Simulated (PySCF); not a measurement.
# Frequency calculation of SiH2F2

SiH2F2, computed with RKS PBE0-D4/def2-TZVP, density fitting (PySCF 2.14.0).

The geometry comes from this level: PBE0-D4/def2-TZVP.

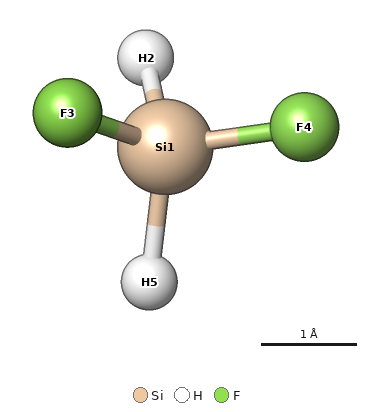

The structure (ball-and-stick view, seen at a tilt; atoms are numbered from 1 in the order of the input). Bond lengths as drawn: F–Si 1.59 Å and H–Si 1.47 Å.

## Input
```python
import json, numpy as np
from pyscf import gto, scf, dft, mp, cc
EV, BOHR = 27.211386245988, 0.529177210903
mol = gto.M(atom="""
Si -0.725221 -0.899594 -0.594980
H -0.906492 -0.770514 0.862736
F -0.790106 0.547303 -1.240233
F -1.928865 -1.750625 -1.178713
H 0.540475 -1.537154 -1.002517
""", basis="def2-tzvp", charge=0, spin=0, max_memory=8670, verbose=0)
def mean_field(mol, dm=None):
    mf = dft.RKS(mol, xc="pbe0").density_fit()
    mf.conv_tol = 1e-9; mf.grids.level = 4
    mf.kernel(dm0=dm)
    if not mf.converged: mf = mf.newton().run(mf.mo_coeff, mf.mo_occ)
    assert mf.converged
    return mf
def d4(mol):
    from pyscf.dispersion.dftd4 import DFTD4Dispersion
    real = gto.M(atom=[(mol.atom_pure_symbol(i), mol.atom_coord(i)) for i in range(5)], unit='B', charge=mol.charge, spin=None, basis='def2-svp', verbose=0)
    r = DFTD4Dispersion(real, xc="pbe0", atm=True).get_dispersion(grad=True); return r["energy"], r["gradient"]
def energy_and_gradient(mol, dm=None):
    mf = mean_field(mol, dm); e, g = d4(mol)
    return mf, (mf.e_tot + e) * EV, (mf.nuc_grad_method().kernel()[:5] + g) * EV / BOHR
out = {}
from pyscf.hessian import thermo
mf = mean_field(mol); n = mol.natm; h = mf.Hessian().kernel(); x0 = mol.atom_coords()
for i in range(n):
    for a in range(3):
        g = []
        for s in (1, -1):
            x = x0.copy(); x[i, a] += s * 0.005; g.append(d4(mol.set_geom_(x, unit='B', inplace=False))[1])
        h[i, :, a, :] += (g[0] - g[1]) / 0.01
for i in range(n): h[i, i] -= h[i].sum(0)  # translational sum rule: the analytic Hessian lacks the grid's response
w = thermo.harmonic_analysis(mol, h, imaginary_freq=False)['freq_wavenumber']; r = w[w > 0] * 1.239842e-4; T = [298.15, 498.15, 698.15, 898.15]
print("Vibrations: " + " ".join(f"{a:.2f}" for a in w) + f" cm⁻¹, zero-point energy {r.sum() / 2:.6f} eV")
A = [r.sum() / 2 + 8.617333e-5 * t * np.log(1 - np.exp(-r / 8.617333e-5 / t)).sum() for t in T]
out.update(energy=(mf.e_tot + d4(mol)[0]) * EV, converged=True, hessian=(h.transpose(0, 2, 1, 3).reshape(3 * n, -1) * EV / BOHR**2).round(5).tolist(), temperatures=T, free_energy=A)
out['s2'] = mf.spin_square()[0]; out['nelec'] = mol.nelec
print(f"Total energy {out['energy']:.6f} eV, <S^2> {out['s2']:.4f}")
json.dump(out, open("out.json", "w"), default=float)
```

Run as:
```bash
OMP_NUM_THREADS=4 python run.py
```

## Output
```
Vibrations: 316.45 709.36 729.66 871.54 900.66 980.37 984.02 2281.58 2291.99 cm⁻¹, zero-point energy 0.623990 eV
Total energy -13341.547885 eV, <S^2> 0.0000
```

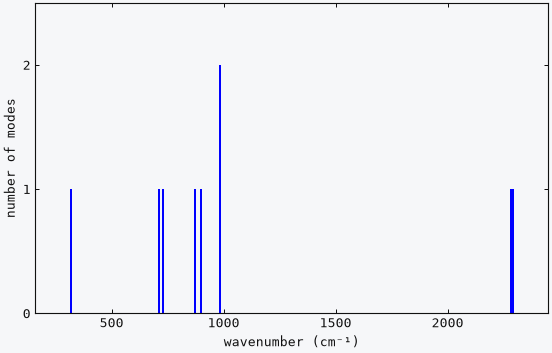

Harmonic vibrational wavenumbers from the force constants; neighbouring modes closer than 9 cm⁻¹ are counted in one stick. 9 modes from 316 to 2292 cm⁻¹, none imaginary.

## Summary

- outcome: converged
- total energy: −13341.5479 eV
- hardware: 4 threads of Intel Xeon @ 2.50GHz, 180 GiB of memory available, shared host
- wall time: 75 s (CPU time 3.9 min)
- peak memory: 1.5 GiB
